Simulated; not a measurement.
# Run report: BAsNH5, molecular dynamics (part 2 of 2)

BAsNH5; RKS r2SCAN/6-31G*. The geometry comes from this level: PBE0-D4/def2-TZVP.

Geometry of the input (Å):
```
B  -0.9035  0.6649  -0.9569
As 0.7218  0.6573  0.1605
N  0.9000  -1.0448  0.8749
H  -1.2437  -0.3071  -1.5634
H  -1.4527  1.7109  -1.1320
H  0.1593  1.3845  1.3685
H  1.7699  -1.4611  0.5733
H  0.1413  -1.6618  0.6194
```

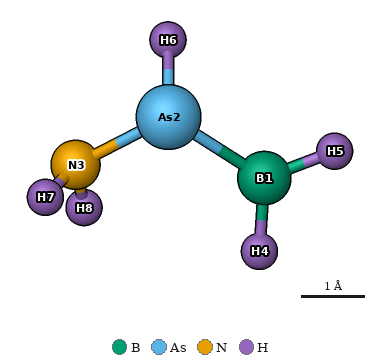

Figure 1. The geometry at step 13 of the log (ball-and-stick view, seen on its broad side; atoms are numbered from 1 in the order of the input).

### Trajectory as extended XYZ, continued
```
8
Properties=species:S:1:pos:R:3:forces:R:3 step=6 time_fs=3.0 energy=-63078.15640 temperature=209.1
B    -0.9003    0.6524   -0.9518   -0.1953   0.8442  -0.0305
As    0.7241    0.6571    0.1627   -0.0950   0.6594  -0.1490
N     0.8913   -1.0257    0.8645   -0.3394  -2.1159   0.0007
H    -1.2465   -0.3017   -1.5384   -0.1036  -0.6631  -0.2759
H    -1.4761    1.6822   -1.2123    0.1650  -0.1145   0.2120
H     0.1649    1.3398    1.4092   -0.0123   0.0966  -0.1259
H     1.7255   -1.4841    0.4904   -0.0176   0.2915   0.1375
H     0.1169   -1.6945    0.6426    0.5980   1.0019   0.2312
8
Properties=species:S:1:pos:R:3:forces:R:3 step=7 time_fs=3.5 energy=-63078.14882 temperature=199.3
B    -0.8999    0.6508   -0.9510   -0.2516   0.8316  -0.1019
As    0.7245    0.6572    0.1631   -0.1232   0.7251  -0.1257
N     0.8896   -1.0235    0.8628   -0.1546  -2.2108  -0.0106
H    -1.2478   -0.3056   -1.5364   -0.0776  -0.6400  -0.2411
H    -1.4791    1.6768   -1.2245    0.1862  -0.1199   0.2414
H     0.1656    1.3331    1.4154   -0.0057   0.1032  -0.1618
H     1.7187   -1.4864    0.4770   -0.0606   0.3435   0.1878
H     0.1174   -1.6930    0.6481    0.4872   0.9673   0.2119
8
Properties=species:S:1:pos:R:3:forces:R:3 step=8 time_fs=4.0 energy=-63078.14472 temperature=193.9
B    -0.8995    0.6495   -0.9501   -0.3118   0.7688  -0.1890
As    0.7249    0.6573    0.1634   -0.1490   0.7840  -0.0999
N     0.8878   -1.0217    0.8610    0.0778  -2.2143  -0.0023
H    -1.2494   -0.3110   -1.5349   -0.0398  -0.5781  -0.1852
H    -1.4816    1.6711   -1.2360    0.1996  -0.1147   0.2658
H     0.1663    1.3266    1.4213    0.0002   0.1113  -0.1946
H     1.7117   -1.4879    0.4641   -0.0851   0.3786   0.2301
H     0.1190   -1.6892    0.6541    0.3081   0.8644   0.1751
8
Properties=species:S:1:pos:R:3:forces:R:3 step=9 time_fs=4.5 energy=-63078.14232 temperature=190.6
B    -0.8992    0.6483   -0.9493   -0.3722   0.6622  -0.2864
As    0.7253    0.6573    0.1638   -0.1723   0.8352  -0.0729
N     0.8861   -1.0203    0.8593    0.3461  -2.1276   0.0261
H    -1.2510   -0.3178   -1.5339    0.0071  -0.4840  -0.1130
H    -1.4837    1.6651   -1.2469    0.2047  -0.0987   0.2845
H     0.1670    1.3204    1.4267    0.0051   0.1211  -0.2233
H     1.7046   -1.4885    0.4517   -0.0874   0.3929   0.2609
H     0.1214   -1.6833    0.6605    0.0689   0.6988   0.1241
8
Properties=species:S:1:pos:R:3:forces:R:3 step=10 time_fs=5.0 energy=-63078.13941 temperature=186.8
B    -0.8990    0.6472   -0.9486   -0.4290   0.5213  -0.3876
As    0.7257    0.6575    0.1641   -0.1928   0.8786  -0.0462
N     0.8844   -1.0192    0.8576    0.6352  -1.9596   0.0733
H    -1.2526   -0.3258   -1.5332    0.0597  -0.3668  -0.0303
H    -1.4852    1.6588   -1.2571    0.2016  -0.0725   0.2971
H     0.1678    1.3145    1.4315    0.0086   0.1328  -0.2469
H     1.6972   -1.4882    0.4399   -0.0666   0.3840   0.2773
H     0.1239   -1.6758    0.6673   -0.2167   0.4821   0.0634
8
Properties=species:S:1:pos:R:3:forces:R:3 step=11 time_fs=5.5 energy=-63078.13428 temperature=180.1
B    -0.8989    0.6463   -0.9479   -0.4780   0.3568  -0.4860
As    0.7260    0.6576    0.1644   -0.2108   0.9144  -0.0216
N     0.8829   -1.0185    0.8560    0.9236  -1.7292   0.1357
H    -1.2541   -0.3346   -1.5326    0.1140  -0.2361   0.0566
H    -1.4863    1.6524   -1.2666    0.1904  -0.0368   0.3036
H     0.1685    1.3089    1.4358    0.0104   0.1463  -0.2649
H     1.6897   -1.4869    0.4288   -0.0242   0.3508   0.2778
H     0.1259   -1.6671    0.6741   -0.5256   0.2338  -0.0012
8
Properties=species:S:1:pos:R:3:forces:R:3 step=12 time_fs=6.0 energy=-63078.12655 temperature=170.3
B    -0.8988    0.6454   -0.9474   -0.5160   0.1800  -0.5756
As    0.7264    0.6578    0.1648   -0.2262   0.9432  -0.0006
N     0.8815   -1.0181    0.8543    1.1815  -1.4663   0.2075
H    -1.2553   -0.3440   -1.5318    0.1665  -0.1015   0.1419
H    -1.4869    1.6460   -1.2754    0.1720   0.0067   0.3040
H     0.1693    1.3036    1.4394    0.0104   0.1615  -0.2766
H     1.6821   -1.4848    0.4184    0.0364   0.2941   0.2617
H     0.1267   -1.6578    0.6810   -0.8247  -0.0178  -0.0622
8
Properties=species:S:1:pos:R:3:forces:R:3 step=13 time_fs=6.5 energy=-63078.11750 temperature=158.8
B    -0.8989    0.6446   -0.9470   -0.5403   0.0016  -0.6516
As    0.7268    0.6580    0.1651   -0.2394   0.9661   0.0149
N     0.8803   -1.0179    0.8527    1.3731  -1.2088   0.2809
H    -1.2561   -0.3536   -1.5306    0.2139   0.0285   0.2204
H    -1.4871    1.6395   -1.2835    0.1473   0.0563   0.2988
H     0.1701    1.2988    1.4424    0.0085   0.1781  -0.2817
H     1.6746   -1.4820    0.4086    0.1094   0.2161   0.2300
H     0.1255   -1.6486    0.6877   -1.0725  -0.2378  -0.1117
8
Properties=species:S:1:pos:R:3:forces:R:3 step=14 time_fs=7.0 energy=-63078.10960 temperature=148.9
B    -0.8992    0.6438   -0.9467   -0.5495  -0.1691  -0.7104
As    0.7271    0.6582    0.1655   -0.2504   0.9839   0.0235
N     0.8794   -1.0180    0.8511    1.4627  -0.9962   0.3481
H    -1.2563   -0.3632   -1.5290    0.2537   0.1469   0.2882
H    -1.4870    1.6331   -1.2908    0.1177   0.1095   0.2886
H     0.1709    1.2943    1.4447    0.0045   0.1960  -0.2802
H     1.6674   -1.4786    0.3993    0.1877   0.1210   0.1852
H     0.1217   -1.6399    0.6941   -1.2262  -0.3920  -0.1430
8
Properties=species:S:1:pos:R:3:forces:R:3 step=15 time_fs=7.5 energy=-63078.10527 temperature=143.4
B    -0.8995    0.6430   -0.9466   -0.5435  -0.3237  -0.7502
As    0.7274    0.6585    0.1658   -0.2593   0.9977   0.0243
N     0.8787   -1.0182    0.8496    1.4256  -0.8594   0.4026
H    -1.2560   -0.3724   -1.5266    0.2840   0.2483   0.3423
H    -1.4866    1.6271   -1.2975    0.0848   0.1636   0.2745
H     0.1718    1.2904    1.4463   -0.0015   0.2145  -0.2722
H     1.6606   -1.4750    0.3905    0.2624   0.0148   0.1316
H     0.1150   -1.6322    0.7002   -1.2525  -0.4558  -0.1530
8
Properties=species:S:1:pos:R:3:forces:R:3 step=16 time_fs=8.0 energy=-63078.10552 temperature=143.7
B    -0.9000    0.6421   -0.9467   -0.5228  -0.4555  -0.7702
As    0.7278    0.6588    0.1661   -0.2662   1.0079   0.0169
N     0.8782   -1.0186    0.8481    1.2582  -0.8121   0.4410
H    -1.2550   -0.3810   -1.5235    0.3036   0.3288   0.3810
H    -1.4859    1.6214   -1.3035    0.0506   0.2157   0.2576
H     0.1726    1.2869    1.4473   -0.0092   0.2332  -0.2581
H     1.6545   -1.4713    0.3820    0.3241  -0.0952   0.0750
H     0.1052   -1.6256    0.7060   -1.1382  -0.4229  -0.1432
8
Properties=species:S:1:pos:R:3:forces:R:3 step=17 time_fs=8.5 energy=-63078.10941 temperature=148.6
B    -0.9005    0.6411   -0.9469   -0.4890  -0.5586  -0.7707
As    0.7281    0.6591    0.1665   -0.2712   1.0147   0.0014
N     0.8780   -1.0191    0.8467    0.9821  -0.8482   0.4626
H    -1.2533   -0.3888   -1.5194    0.3119   0.3860   0.4031
H    -1.4852    1.6162   -1.3089    0.0171   0.2626   0.2393
H     0.1734    1.2840    1.4476   -0.0185   0.2517  -0.2384
H     1.6491   -1.4679    0.3737    0.3632  -0.2009   0.0222
H     0.0928   -1.6200    0.7114   -0.8957  -0.3073  -0.1195
8
Properties=species:S:1:pos:R:3:forces:R:3 step=18 time_fs=9.0 energy=-63078.11460 temperature=155.1
B    -0.9012    0.6399   -0.9473   -0.4442  -0.6285  -0.7529
As    0.7284    0.6595    0.1668   -0.2741   1.0180  -0.0213
N     0.8779   -1.0197    0.8454    0.6393  -0.9455   0.4686
H    -1.2508   -0.3957   -1.5143    0.3087   0.4181   0.4082
H    -1.4844    1.6116   -1.3137   -0.0136   0.3011   0.2210
H     0.1742    1.2817    1.4474   -0.0289   0.2693  -0.2140
H     1.6446   -1.4649    0.3654    0.3719  -0.2943  -0.0196
H     0.0782   -1.6151    0.7165   -0.5591  -0.1382  -0.0899
8
Properties=species:S:1:pos:R:3:forces:R:3 step=19 time_fs=9.5 energy=-63078.11869 temperature=160.3
B    -0.9020    0.6386   -0.9479   -0.3907  -0.6617  -0.7183
As    0.7287    0.6599    0.1672   -0.2751   1.0174  -0.0499
N     0.8779   -1.0205    0.8442    0.2807  -1.0749   0.4605
H    -1.2476   -0.4017   -1.5083    0.2941   0.4243   0.3964
H    -1.4837    1.6078   -1.3180   -0.0396   0.3286   0.2039
H     0.1749    1.2801    1.4467   -0.0400   0.2855  -0.1860
H     1.6410   -1.4627    0.3571    0.3449  -0.3687  -0.0445
H     0.0623   -1.6105    0.7214   -0.1743   0.0495  -0.0621
8
Properties=species:S:1:pos:R:3:forces:R:3 step=20 time_fs=10.0 energy=-63078.12032 temperature=162.5
B    -0.9029    0.6372   -0.9486   -0.3307  -0.6562  -0.6686
As    0.7290    0.6603    0.1675   -0.2739   1.0127  -0.0827
N     0.8780   -1.0215    0.8431   -0.0470  -1.2081   0.4394
H    -1.2436   -0.4066   -1.5013    0.2686   0.4045   0.3683
H    -1.4830    1.6048   -1.3218   -0.0595   0.3428   0.1893
H     0.1755    1.2791    1.4455   -0.0513   0.2997  -0.1555
H     1.6382   -1.4613    0.3487    0.2812  -0.4199  -0.0485
H     0.0460   -1.6058    0.7261    0.2127   0.2246  -0.0416
```

### Results in brief

```json
{"quantity": "outcome", "value": "finished"}
{"quantity": "mean temperature over the second half", "value": "160 K"}
{"quantity": "trajectory", "value": "20 steps, 10 fs"}
{"quantity": "ensemble", "value": "nvt_nose_hoover"}
{"quantity": "temperature in the input", "value": "300 K"}
{"quantity": "time step", "value": "0.5 fs"}
{"quantity": "potential energy (last step)", "value": "−63078.1203 eV"}
{"quantity": "SCF solution under orbital rotations (last step)", "value": "stable"}
{"quantity": "largest force (length of the vector) (last step)", "value": "1.286 eV/Å"}
{"quantity": "dipole moment (last step)", "value": "1.24 D"}
{"quantity": "wall time", "value": "39 s (CPU time 75 s)"}
{"quantity": "peak memory", "value": "0.35 GiB"}
```

So short a trajectory is not equilibrated. The mean temperature stays far from the 300 K of the thermostat over the second half: the run isn't equilibrated.

Hardware: 2 threads of Arm Neoverse V2. The host was shared with other jobs. The program was a development build.
